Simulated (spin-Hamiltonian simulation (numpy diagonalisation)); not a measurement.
# EPR spectrum of Cr³⁺

A spin Hamiltonian for Cr³⁺, solved numerically at 9.4 GHz and averaged over a powder, gives this EPR spectrum. It is a simulation with set parameters, not a fit to a sample.

Parameters: spin S = 3/2; g = 1.9786; D = 489 MHz; E = 48.9 MHz; A(⁵³Cr) = 52.7 MHz for the 9.5 % of Cr atoms that are ⁵³Cr; two neighbouring C atoms with an isotropic coupling of 27.3 MHz and a dipolar one of 3.50 MHz to ¹³C; line width 1.5 mT from peak to peak.

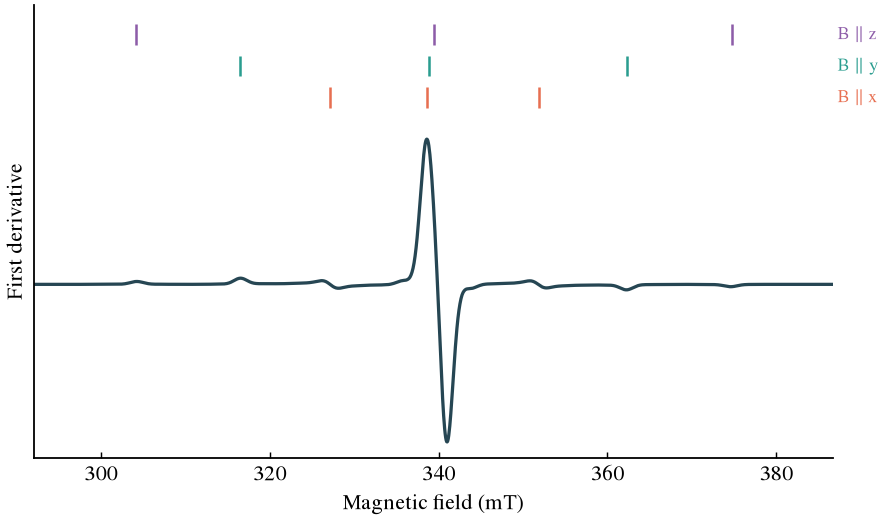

The marks above the curve show where single crystallites absorb with the field along the named axis, hyperfine splitting left out. Zero-field splitting gives three transitions instead of one. With the field along z they lie 304.1 to 374.8 mT, 35.3 mT apart; for this axis the step is 2|D|/(g μ_B), so |D| = 489 MHz.
